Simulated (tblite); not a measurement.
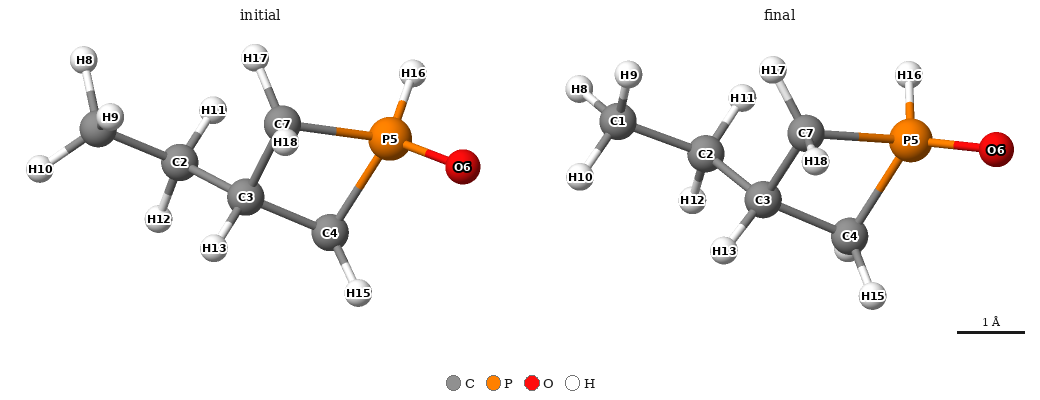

The structure of C5H11OP before (left) and after (right) a relaxation, at one scale.

A ball-and-stick model, seen from a free direction.

Theory: GFN2-xTB geometry optimisation, gas phase (tblite 0.8.0). 

Q: Describe what moved and what it gained.

A: The energy falls by 0.672 eV in 93 geometry steps. The largest moves after the best rigid fit, 0.75 Å, are those of H atoms. Largest moves by element: H 0.75 Å, O 0.44 Å, C 0.21 Å, P 0.03 Å. Among the contacts that change: O–P 1.514 → 1.462 Å, C–C 1.497 → 1.547 Å, C–H 1.133 → 1.087 Å, C–P 1.813 → 1.842 Å. Bond angles that change, for instance: C–P–O 112.2° → 122.2°, P–C–H 110.3° → 119.5°, P–C–H 110.9° → 120.0°. Groups turn about C–C by about 50°. Cost: 0.59 s on 1 thread of Arm Neoverse V1 (shared host).
